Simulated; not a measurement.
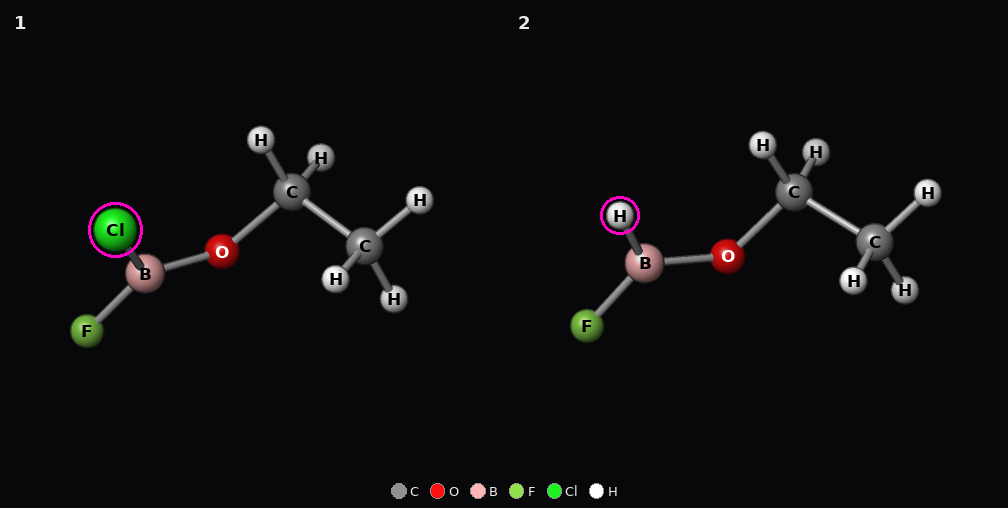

2 molecules with one skeleton, seen from the same side and at one scale; the atom that differs is circled. Each species is neutral and a spin singlet. Computed geometries: PBE0-D4/def2-TZVP optimisations, one conformation each. Properties computed with an electronic-structure code.

One atom differs, called X below: Cl in panel 1, H in panel 2. Their formulas are C2H5BClFO (`CCOB(F)Cl`), C2H6BFO (`CCOBF`).

In which is the dipole moment larger (ωB97M-V/def2-TZVPP)?

Answer. In panel 2 (X = H).

In which is the length of X–B larger (PBE0-D4/def2-TZVP)?

Answer. In panel 1 (X = Cl).

Give the values. With PBE0-D4/def2-TZVP: length of X–B (Å), angle F–B–X (°). With ωB97M-V/def2-QZVPP: HOMO energy (Kohn–Sham orbital) (eV), HOMO–LUMO gap (eV). With ωB97M-V/def2-TZVPP: dipole moment (D).

```csv
quantity,1 (Cl),2 (H),2 − 1
length of X–B (Å),1.767,1.199,−0.568
angle F–B–X (°),117.6,119.2,+1.6
HOMO energy (Kohn–Sham orbital) (eV),−11.55,−11.57,−0.02
HOMO–LUMO gap (eV),13.26,13.23,−0.03
dipole moment (D),2.56,2.64,+0.08
```

Time and hardware: 6 timed runs behind this (inputs of 11 atoms) took 9 to 32 s of wall time each (median 15 s), on 4 threads of AMD EPYC 7B13 (where recorded). Some hosts were shared with other jobs. The program was a development build.
